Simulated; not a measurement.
# CdW3: one candidate structure, part 2 of 3

Aim: relax CdW3 from this start, Ni3Sn (D0_19) type (P6_3/mmc, No. 194), and see where it ends.

DFT PBE, scalar-relativistic, plane waves, PAW. Earlier steps stand in the parts before.

## 3. Coarse relaxation

File input.yaml:

```yaml
crystal:
  lattice:
    - [5.9424285753, 0.0, 0.0]
    - [-2.9712142876, 5.1462941064, 0.0]
    - [0.0, 0.0, 4.7697158027]
  atoms:
    - { symbol: Cd, position: [0.3333333333, 0.6666666667, 0.25] }
    - { symbol: Cd, position: [0.6666666667, 0.3333333333, 0.75] }
    - { symbol: W, position: [0.833, 0.666, 0.25] }
    - { symbol: W, position: [0.167, 0.833, 0.75] }
    - { symbol: W, position: [0.334, 0.167, 0.25] }
    - { symbol: W, position: [0.167, 0.334, 0.75] }
    - { symbol: W, position: [0.833, 0.167, 0.25] }
    - { symbol: W, position: [0.666, 0.833, 0.75] }
basis:
  ecutwfc: 420
kpoints:
  mp_grid: { grid: [3, 3, 4] }
hamiltonian:
  xc: pbe
scf:
  occupations: { method: gaussian, width: 0.1 }
  lower_state_search: "off"
output:
  forces: true
  stress: true
  eigenvalues: true
relax:
  adjacent_minimum: "off"
  f_tol: 0.04
  max_steps: 70
  cell: { stress_tol: 0.4 }
```

Run with:

```bash
> dft run input.yaml --threads 1 --pin off --max-ram 2560MiB --backend cpu --events-out ev --progress --plain --runs-dir out
```

What it wrote:

```text
Warning: RAYON_NUM_THREADS=1 ignored (pool sized by the plan → 1); use --threads N
Engine: dft, aarch64-unknown-linux-gnu
Pseudopotentials: kind: paw
Pseudopotential: Cd, paw, valence charge 20, recommended cutoff 420 eV (normal), Cd.paw
Pseudopotential: W, paw, valence charge 14, recommended cutoff 420 eV (normal), W.paw
Functional definition: PBE
  parameter kappa = 0.804
  parameter beta = 0.06672455060314922
  exchange = pbe_x(kappa = kappa, mu = beta*pi^2/3)
  correlation = pbe_c(beta = beta)
Crystal: 8 atoms, lattice volume = 145.865 Å³
Basis set: ecut = 420 eV, 2835 PW (Γ), exchange–correlation on 80×80×64 points (8 copies of the dense FFT grid, shifted against one another)
Bands: 75, of which v1, the nominal top of the filled ones, is band 62 counted from 1 (61 counted from 0)
Symmetry: 24 space group operations
Space group: P63/mmc (ITA 194), of the structure as read, at distance tolerance 5.3e-5 Å
k-points: 9 of 36
Non-local potential: Cd, projectors of the file, l = 0: 3, l = 1: 2, l = 2: 2, l = 3: 1
Non-local potential: W, projectors of the file, l = 0: 3, l = 1: 2, l = 2: 2, l = 3: 1
PAW form: soft (Blöchl's): semilocal exchange-correlation on the pseudo side does not see the compensation charge
PAW one-centre angular grid: Cd, 590 points (default); XC on 64 Gauss nodes
PAW one-centre angular grid: W, 590 points (default); XC on 64 Gauss nodes
Initial density: superposition of atomic densities (neutral atoms: chi_scale 0, normalization atom), corrected by the library's trained network
Initial wavefunctions: pseudopotential atomic-orbital guess
Functional: x = pbe(κ = 0.804, μ = 0.2195149727645171), c = pbe(β = 0.06672455060314922)
SCF iter   1: F=—  HF=-78812.308854 eV  |F-HF|=—  |Δ(HF+E_count)|=         —  Δρ=8.24e-3  dr2=1.46e-1  ethr=1.77e-3  ⟨swp⟩=5.1  Hψ=2129  notcnv=0
preconditioner: auto → Resta (q_TF=auto, 2.655 Å⁻¹)  ε∞=14.7  [insulator: Δε(μ)=0.190 eV  Ē_g=6.441 eV  σ=0.100 eV  W_gap=0.82  n_scr=46 (ndim 8)  ℏωp=23.8 eV  f_vac=0.000  D(μ)=5.05/eV (n_scr^D=44)  ε∞_Penn≈14.7]
SCF iter   2: F=—  HF=-78812.287052 eV  |F-HF|=—  |Δ(HF+E_count)|=   2.18e-2  Δρ=4.41e-3  dr2=4.29e-2  ethr=1.18e-4  ⟨swp⟩=1.2  Hψ=792  notcnv=0
SCF iter   3: F=—  HF=-78812.278559 eV  |F-HF|=—  |Δ(HF+E_count)|=   8.49e-3  Δρ=5.21e-4  dr2=2.66e-4  ethr=3.46e-5  ⟨swp⟩=2.0  Hψ=800  notcnv=0
SCF iter   4: F=—  HF=-78812.278586 eV  |F-HF|=—  |Δ(HF+E_count)|=   2.63e-5  Δρ=1.77e-4  dr2=3.76e-5  ethr=2.14e-7  ⟨swp⟩=2.0  Hψ=1110  notcnv=0
SCF iter   5: F=—  HF=-78812.278563 eV  |F-HF|=—  |Δ(HF+E_count)|=   2.28e-5  Δρ=3.18e-5  dr2=1.44e-6  ethr=3.03e-8  ⟨swp⟩=2.0  Hψ=1084  notcnv=0
SCF iter   6: F=-78812.278563 eV  HF=-78812.278563 eV  |F-HF|=1.00e-8  |Δ(HF+E_count)|=   1.78e-7  Δρ=9.87e-6  dr2=8.72e-8  ethr=8.06e-11  ⟨swp⟩=9.9  Hψ=2799  notcnv=0
SCF 1 converged in 6 iterations: F = -78812.278563 eV  dr2 = 8.72e-8
relax step   1: F+E_penalty+E_count = -78812.27856271 eV  Δ(F+E_penalty+E_count) = +0.000e0 eV  max|allowed force component| = 1.818e0 eV/Å  Δτ_max = 0.0000 Å  P = -17.211 GPa  Ω = 145.865 Å³  (6 SCF iters, dr2 threshold 1.00e-7 eV, accepted)
Crystal: 8 atoms, lattice volume = 128.050 Å³
Basis set: ecut = 420 eV, 2487 PW (Γ), exchange–correlation on 80×80×64 points (8 copies of the dense FFT grid, shifted against one another)
Initial density: handed on by an earlier stage of this run
Initial wavefunctions: those handed on with the density
iter 1 solved again at ethr=1.11e-3 eV; its pass at ethr=3.10e-3 eV (dr2=1.37e0 eV) is discarded
SCF iter   1: F=—  HF=-78813.752094 eV  |F-HF|=—  |Δ(HF+E_count)|=         —  Δρ=2.38e-2  dr2=1.38e0  ethr=1.11e-3  ⟨swp⟩=1.0  Hψ=3196  notcnv=0
preconditioner: auto → Resta (q_TF=auto, 2.714 Å⁻¹)  ε∞=13.5  [insulator: Δε(μ)=0.195 eV  Ē_g=7.192 eV  σ=0.100 eV  W_gap=0.77  n_scr=44 (ndim 8)  ℏωp=25.4 eV  f_vac=0.000  D(μ)=1.81/eV (n_scr^D=8)  ε∞_Penn≈13.5]
SCF iter   2: F=—  HF=-78813.547700 eV  |F-HF|=—  |Δ(HF+E_count)|=   2.04e-1  Δρ=1.31e-2  dr2=4.37e-1  ethr=1.11e-3  ⟨swp⟩=2.0  Hψ=812  notcnv=0
SCF iter   3: F=—  HF=-78813.451923 eV  |F-HF|=—  |Δ(HF+E_count)|=   9.58e-2  Δρ=1.40e-3  dr2=2.42e-3  ethr=3.52e-4  ⟨swp⟩=2.0  Hψ=986  notcnv=0  defer=18
SCF iter   4: F=—  HF=-78813.451703 eV  |F-HF|=—  |Δ(HF+E_count)|=   2.20e-4  Δρ=6.08e-4  dr2=2.82e-4  ethr=1.96e-6  ⟨swp⟩=2.0  Hψ=1027  notcnv=0  defer=19
SCF iter   5: F=—  HF=-78813.451559 eV  |F-HF|=—  |Δ(HF+E_count)|=   1.44e-4  Δρ=7.55e-5  dr2=7.32e-6  ethr=2.28e-7  ⟨swp⟩=2.4  Hψ=1158  notcnv=0  defer=19
SCF iter   6: F=-78813.451558 eV  HF=-78813.451558 eV  |F-HF|=2.61e-8  |Δ(HF+E_count)|=   9.38e-7  Δρ=2.01e-5  dr2=2.83e-7  ethr=6.45e-10  ⟨swp⟩=9.4  Hψ=2881  notcnv=0
SCF 2 converged in 6 iterations: F = -78813.451558 eV  dr2 = 2.83e-7
relax step   2: F+E_penalty+E_count = -78813.45155803 eV  Δ(F+E_penalty+E_count) = -1.173e0 eV  max|allowed force component| = 8.554e-1 eV/Å  Δτ_max = 0.1307 Å  P = +15.916 GPa  Ω = 128.050 Å³  energy of the carried Pulay correction = +6.808e-3 eV  (6 SCF iters, dr2 threshold 8.00e-7 eV, accepted)
Crystal: 8 atoms, lattice volume = 136.634 Å³
Basis set: ecut = 420 eV, 2691 PW (Γ), exchange–correlation on 80×80×64 points (8 copies of the dense FFT grid, shifted against one another)
iter 1 solved again at ethr=2.00e-4 eV; its pass at ethr=3.10e-3 eV (dr2=2.48e-1 eV) is discarded
SCF iter   1: F=—  HF=-78813.828915 eV  |F-HF|=—  |Δ(HF+E_count)|=         —  Δρ=8.71e-3  dr2=2.46e-1  ethr=2.00e-4  ⟨swp⟩=1.0  Hψ=2870  notcnv=0
preconditioner: auto → Resta (q_TF=auto, 2.685 Å⁻¹)  ε∞=13.4  [insulator: Δε(μ)=0.235 eV  Ē_g=6.989 eV  σ=0.100 eV  W_gap=0.74  n_scr=46 (ndim 8)  ℏωp=24.6 eV  f_vac=0.000  D(μ)=4.07/eV (n_scr^D=26)  ε∞_Penn≈13.4]
SCF iter   2: F=—  HF=-78813.791895 eV  |F-HF|=—  |Δ(HF+E_count)|=   3.70e-2  Δρ=4.42e-3  dr2=6.71e-2  ethr=1.98e-4  ⟨swp⟩=1.3  Hψ=687  notcnv=0
SCF iter   3: F=—  HF=-78813.778189 eV  |F-HF|=—  |Δ(HF+E_count)|=   1.37e-2  Δρ=6.45e-4  dr2=7.17e-4  ethr=5.41e-5  ⟨swp⟩=2.0  Hψ=853  notcnv=0
SCF iter   4: F=—  HF=-78813.778058 eV  |F-HF|=—  |Δ(HF+E_count)|=   1.31e-4  Δρ=2.52e-4  dr2=5.51e-5  ethr=5.79e-7  ⟨swp⟩=2.0  Hψ=958  notcnv=0
SCF iter   5: F=—  HF=-78813.778049 eV  |F-HF|=—  |Δ(HF+E_count)|=   9.47e-6  Δρ=3.62e-5  dr2=1.50e-6  ethr=4.44e-8  ⟨swp⟩=2.6  Hψ=1066  notcnv=0
SCF iter   6: F=-78813.778049 eV  HF=-78813.778049 eV  |F-HF|=1.66e-9  |Δ(HF+E_count)|=   1.68e-7  Δρ=7.27e-6  dr2=4.75e-8  ethr=6.45e-10  ⟨swp⟩=6.6  Hψ=2607  notcnv=0
the search or the solves at the SCF's close seem to have found levels that the self-consistency loop had missed (the run counts 1). By its estimate they hold under 1e-12 electrons; where the run keeps them, the occupations were computed again with them
SCF 3 converged in 6 iterations: F = -78813.778049 eV  dr2 = 4.75e-8
relax step   3: F+E_penalty+E_count = -78813.77804879 eV  Δ(F+E_penalty+E_count) = -3.265e-1 eV  max|allowed force component| = 6.611e-1 eV/Å  Δτ_max = 0.0315 Å  P = -2.947 GPa  Ω = 136.634 Å³  energy of the carried Pulay correction = +3.420e-3 eV  (6 SCF iters, dr2 threshold 8.00e-7 eV, accepted)
[... 13 lines left out ...]
relax step   4: F+E_penalty+E_count = -78813.84696835 eV  Δ(F+E_penalty+E_count) = -6.892e-2 eV  max|allowed force component| = 1.695e-1 eV/Å  Δτ_max = 0.0259 Å  P = -0.151 GPa  Ω = 136.026 Å³  energy of the carried Pulay correction = +3.653e-3 eV  (6 SCF iters, dr2 threshold 8.00e-7 eV, accepted)
[... 11 lines left out ...]
relax step   5: F+E_penalty+E_count = -78813.85393966 eV  Δ(F+E_penalty+E_count) = -6.971e-3 eV  max|allowed force component| = 6.885e-3 eV/Å  Δτ_max = 0.0121 Å  P = +0.351 GPa  Ω = 136.361 Å³  energy of the carried Pulay correction = +3.525e-3 eV  (6 SCF iters, dr2 threshold 8.00e-7 eV, accepted)
[... 12 lines left out ...]
relax step   6: F+E_penalty+E_count = -78813.85450198 eV  Δ(F+E_penalty+E_count) = -5.623e-4 eV  max|allowed force component| = 5.246e-3 eV/Å  Δτ_max = 0.0032 Å  P = +0.079 GPa  Ω = 136.707 Å³  energy of the carried Pulay correction = +3.392e-3 eV  (6 SCF iters, dr2 threshold 5.27e-7 eV, accepted)
Initial wavefunctions: pseudopotential atomic-orbital guess (no wavefunctions were taken with the density)
iter 1 solved again at ethr=1.22e-7 eV; its pass at ethr=3.10e-3 eV (dr2=1.51e-4 eV) is discarded
SCF iter   1: F=—  HF=-78813.851053 eV  |F-HF|=—  |Δ(HF+E_count)|=         —  Δρ=1.75e-4  dr2=6.21e-6  ethr=1.22e-7  ⟨swp⟩=3.1  Hψ=3663  notcnv=0
preconditioner: auto → Resta (q_TF=auto, 2.684 Å⁻¹)  ε∞=13.5  [insulator: Δε(μ)=0.203 eV  Ē_g=6.952 eV  σ=0.100 eV  W_gap=0.60  n_scr=44 (ndim 8)  ℏωp=24.6 eV  f_vac=0.000  D(μ)=3.00/eV (n_scr^D=20)  ε∞_Penn≈13.5]
SCF iter   2: F=—  HF=-78813.850998 eV  |F-HF|=—  |Δ(HF+E_count)|=   5.45e-5  Δρ=9.03e-5  dr2=1.70e-6  ethr=5.01e-9  ⟨swp⟩=2.0  Hψ=1092  notcnv=0
SCF iter   3: F=—  HF=-78813.850999 eV  |F-HF|=—  |Δ(HF+E_count)|=   7.37e-7  Δρ=1.43e-5  dr2=4.77e-8  ethr=1.37e-9  ⟨swp⟩=3.0  Hψ=1248  notcnv=0
iter 4 did not close the SCF: its close was put off for the readings that it lacked (scf_convergence_deferred on its scf_iter line)
SCF iter   4: F=-78813.850999 eV  HF=-78813.850999 eV  |F-HF|=4.51e-10  |Δ(HF+E_count)|=   2.31e-8  Δρ=1.56e-6  dr2=1.93e-9  ethr=3.85e-11  ⟨swp⟩=2.0  Hψ=1054  notcnv=0
iter 5 did not close the SCF: its close was put off for the readings that it lacked (scf_convergence_deferred on its scf_iter line)
SCF iter   5: F=-78813.850999 eV  HF=-78813.850999 eV  |F-HF|=1.46e-11  |Δ(HF+E_count)|=  1.31e-10  Δρ=1.31e-7  dr2=2.99e-11  ethr=1.56e-12  ⟨swp⟩=2.0  Hψ=884  notcnv=0
SCF iter   6: F=-78813.850999 eV  HF=-78813.850999 eV  |F-HF|=1.46e-11  |Δ(HF+E_count)|=  1.46e-11  Δρ=3.58e-8  dr2=1.72e-12  ethr=1.00e-12  ⟨swp⟩=2.0  Hψ=1491  notcnv=0
SCF 7 converged in 6 iterations: F = -78813.850999 eV  dr2 = 1.72e-12
relax step   7: F+E_penalty+E_count = -78813.85099895 eV  Δ(F+E_penalty+E_count) = +3.503e-3 eV  max|allowed force component| = 5.598e-3 eV/Å  Δτ_max = 0.0000 Å  P = +0.080 GPa  Ω = 136.707 Å³  stress off target by 9.31e-2 GPa  SCF on the basis re-selected at this cell (its energy is not comparable with the rows above)  (6 SCF iters)
basis re-selected at this cell: Δ(F+E_penalty+E_count) = +3.503e-3 eV, ΔP = +0.001 GPa vs the last step (what re-selecting the basis moved, of the pressure what is left beyond the Pulay correction that the steps carried, after the strain that the cell walked since its last selection, with what the two solves' SCF thresholds leave and, on support functions, any second-order correction that the steps lacked; it is no measure of the basis error at this ecutwfc). This SCF's stress stands 9.31e-2 GPa from its target on what of the cell is left free (relax.cell.stress_tol is 4.00e-1 GPa) and its largest allowed force component is 5.60e-3 eV/Å (relax.f_tol is 4.00e-2 eV/Å): within both
SCF converged after 6 iterations
Free energy (F): -78813.850999 eV
Harris-Foulkes:  -78813.850999 eV  (|F-HF|=1.46e-11)
Internal energy: -78813.836004 eV  (E = F + TS)
E sigma→0 (E₀):  -78813.843501 eV
Entropy (-TS):   -0.014995 eV (-1.874 meV/atom)
Fermi energy:    19.974170 eV
--- Per-component energies (eV) ---
  E_band       = -1228.432677
  E_kinetic    = 3703.221433
  E_local      = -9470.167768  (includes V_loc(G=0)·N_el)
  E_nonlocal   = 69.219668
  E_hartree    = 4081.123324
  E_xc         = -1954.779962
  E_vxc        = -1876.115845  (∫ρ·V_xc dr)
  E_paw        = -59533.899242  (= ΣΔE_a)
  E_vpaw       = -1816.836588  (= ΣTr[D̂ρ^β])
  E_aug_tail   = -0.000337  (compensation charges beyond the density's cutoff)
  E_ewald      = -15708.553120
  E_smearing   = -0.014995  (= −TS)
  E_closure    = -0.000000  (closes the sum)
  Σ components = -78813.850999   (vs F -78813.850999, Δ=0.00e0)
--- Forces (eV/Å), atoms counted from 1 ---
  atom   1  Cd     0.00000000    -0.00000000    -0.00000000
  atom   2  Cd    -0.00000000     0.00000000     0.00000000
  atom   3  W     -0.00000000    -0.00559845    -0.00000000
  atom   4  W      0.00484840    -0.00279923    -0.00000000
  atom   5  W      0.00484840     0.00279923     0.00000000
  atom   6  W      0.00000000     0.00559845     0.00000000
  atom   7  W     -0.00484840     0.00279923     0.00000000
  atom   8  W     -0.00484840    -0.00279923    -0.00000000
  max |Σ_I F_I| component: 2.31e-18 eV/Å
--- Stress (GPa, compression-positive) ---
        0.093081       0.000000      -0.000000
        0.000000       0.093081       0.000000
       -0.000000       0.000000       0.053723
  P = ⅓ Tr σ = 0.0800 GPa (0.800 kbar)
--- Band table (eV; the first three rows and the last of 9) ---
  k-point 0: bands = ["-82.6666", "-82.6666", "-53.7031", "-53.6139", "-53.6139", "-53.6127", "-53.5692", "-53.5692", "-43.7124", "-43.7124", "-43.7120", "-43.7120", "-43.6790", "-43.6786", "-18.4524", "-18.3968", "-18.2423", "-18.1798", "-18.1798", "-18.1106", "-18.1106", "-18.0480", "-18.0480", "-17.8615", "-17.5822", "-17.5819", "-17.5819", "-17.4945", "-17.4945", "-17.4849", "-17.4849", "-17.4380", "10.8522", "11.0316", "11.0316", "11.0320", "11.1025", "11.1025", "11.1685", "11.1685", "11.2305", "11.4434", "11.4434", "14.3666", "15.3990", "16.0059", "16.2050", "16.2495", "16.2495", "16.9575", "16.9575", "17.9414", "17.9414", "18.0417", "18.0417", "18.3328", "19.0036", "19.1877", "19.3791", "19.3791", "19.6299", "19.6299", "19.8125", "22.0483", "22.0483", "22.0774", "22.0774", "22.2903", "22.2903", "22.8260", "22.9195", "22.9195", "23.6987", "24.5147", "25.1635"]
  k-point 1: bands = ["-82.6666", "-82.6666", "-53.6899", "-53.6260", "-53.6073", "-53.6073", "-53.5758", "-53.5758", "-43.7124", "-43.7124", "-43.7121", "-43.7121", "-43.6789", "-43.6786", "-18.4410", "-18.3970", "-18.2926", "-18.2926", "-18.1918", "-18.1918", "-18.1373", "-17.8504", "-17.8504", "-17.8215", "-17.6240", "-17.5807", "-17.5807", "-17.5644", "-17.4895", "-17.4895", "-17.4880", "-17.4880", "10.9808", "10.9808", "11.0398", "11.0398", "11.0848", "11.1471", "11.2831", "11.2831", "11.3992", "11.3992", "11.5956", "13.9083", "15.3622", "15.4767", "16.4088", "16.4088", "16.6245", "16.9671", "16.9671", "17.4501", "17.4501", "17.5736", "18.1744", "18.1744", "19.0041", "19.5057", "19.5057", "19.5972", "20.2131", "20.2131", "20.8031", "21.5373", "21.5373", "21.7631", "21.7631", "21.9982", "22.5658", "22.5658", "22.7383", "22.7383", "23.4701", "23.6554", "24.6362"]
  k-point 2: bands = ["-82.6666", "-82.6666", "-53.6581", "-53.6581", "-53.5916", "-53.5916", "-53.5916", "-53.5916", "-43.7123", "-43.7123", "-43.7123", "-43.7123", "-43.6787", "-43.6787", "-18.4157", "-18.4157", "-18.3023", "-18.3023", "-18.3023", "-18.3023", "-17.8592", "-17.8592", "-17.7237", "-17.7237", "-17.6460", "-17.6460", "-17.6460", "-17.6460", "-17.4947", "-17.4947", "-17.4947", "-17.4947", "10.9927", "10.9927", "10.9927", "10.9927", "11.1741", "11.1741", "11.3370", "11.3370", "11.3370", "11.3370", "13.1316", "13.1316", "14.5358", "14.5358", "16.6321", "16.6321", "16.6321", "16.6321", "17.5145", "17.5145", "17.8566", "17.8566", "17.8566", "17.8566", "19.6140", "19.6140", "19.8948", "19.8948", "19.8948", "19.8948", "21.2796", "21.2796", "21.5904", "21.5904", "21.5904", "21.5904", "22.7112", "22.7112", "22.8221", "22.8221", "22.8221", "22.8221", "24.8547"]
  k-point 8: bands = ["-82.6666", "-82.6666", "-53.6509", "-53.6509", "-53.5989", "-53.5989", "-53.5916", "-53.5916", "-43.7122", "-43.7122", "-43.7121", "-43.7121", "-43.6787", "-43.6787", "-18.3099", "-18.3099", "-18.2784", "-18.2784", "-18.2608", "-18.2608", "-17.8284", "-17.8284", "-17.7725", "-17.7725", "-17.6717", "-17.6717", "-17.6434", "-17.6434", "-17.5973", "-17.5973", "-17.5465", "-17.5465", "11.1976", "11.1976", "11.2486", "11.2486", "11.2850", "11.2850", "11.3063", "11.3063", "11.3535", "11.3535", "14.7638", "14.7638", "14.9287", "14.9287", "15.5093", "15.5093", "16.5075", "16.5075", "17.1264", "17.1264", "17.6368", "17.6368", "18.2037", "18.2037", "18.3096", "18.3096", "18.5327", "18.5327", "19.7288", "19.7288", "20.2051", "20.2051", "21.7905", "21.7905", "22.0312", "22.0312", "22.3996", "22.3996", "22.4844", "22.4844", "22.7714", "22.7714", "24.0348"]
--- Relaxed structure (6 steps of the walk, 6 accepted, 1 SCFs on fresh bases) ---
  F+E_penalty+E_count = -78813.85099895 eV   max|allowed force component| = 5.598e-3 eV/Å   (the final SCF, on the basis selected at the relaxed cell)
  cell:  # Å, volume = 136.7068 Å³
    - [5.8133481750083345, -2.8240711318044387e-11, 0.0]
    - [-2.9066740874797103, 5.034507200615244, 0.0]
    - [0.0, 0.0, 4.670967322945159]
  atoms:
    - { symbol: Cd, position: [0.3333333333333333, 0.6666666666666667, 0.25] }
    - { symbol: Cd, position: [0.6666666666666669, 0.33333333333333326, 0.75] }
    - { symbol: W, position: [0.8466546673104554, 0.6933093346209109, 0.25] }
    - { symbol: W, position: [0.1533453326895446, 0.8466546673104555, 0.75] }
    - { symbol: W, position: [0.3066906653790891, 0.1533453326895446, 0.25] }
    - { symbol: W, position: [0.1533453326895446, 0.3066906653790891, 0.75] }
    - { symbol: W, position: [0.8466546673104557, 0.15334533268954453, 0.25] }
    - { symbol: W, position: [0.693309334620911, 0.8466546673104557, 0.75] }
```

It took 52 s on 1 thread of an Arm CPU, shared host; peak memory 0.44 GiB.

The steps of the relaxation:

```csv
step,E - E(step 1) (eV/cell),largest force component (eV/Å),pressure (GPa),volume (Å³)
1,0.0000,1.8182,-17.21,145.87
2,-1.1730,0.8554,15.92,128.05
3,-1.4995,0.6611,-2.95,136.63
4,-1.5684,0.1695,-0.15,136.03
5,-1.5754,0.0069,0.35,136.36
6,-1.5759,0.0052,0.08,136.71
7,-1.5724,0.0056,0.08,136.71
```

Step 1 is the start. Step 7 repeats the geometry before it on a plane-wave basis chosen anew for that cell, so its energy need not be comparable with the rows above.

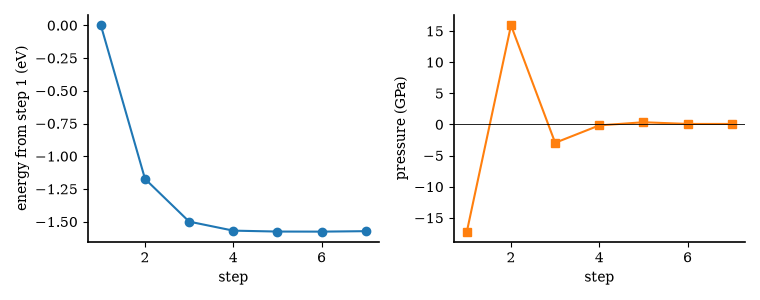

Energy and pressure along the relaxation.

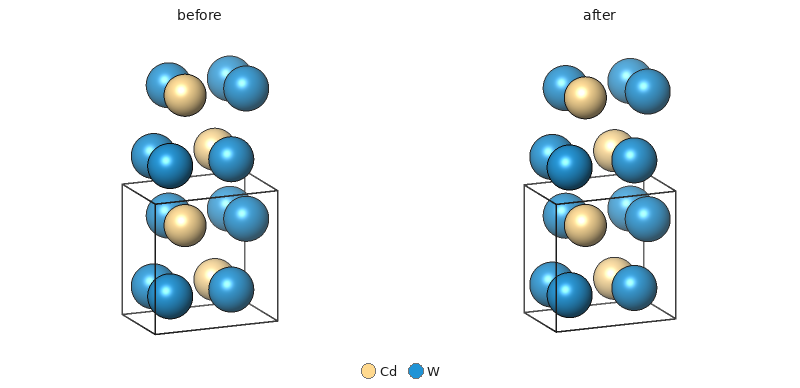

Before and after, at one scale.

|  | before | after | change |
| --- | --- | --- | --- |
| a (Å) | 5.942 | 5.813 | -2.2 % |
| b (Å) | 5.942 | 5.813 | -2.2 % |
| c (Å) | 4.770 | 4.671 | -2.1 % |
| volume (Å³/atom) | 18.23 | 17.09 | -6.3 % |
| shortest distance (Å) | 2.936 | 2.674 | -8.9 % |
| space group (0.01 Å) | P6_3/mmc | P6_3/mmc | same |

Forces and stress were held to the start's 24 operations: a distortion of lower symmetry was not tested.

(Part 2 of 3 ends here.)
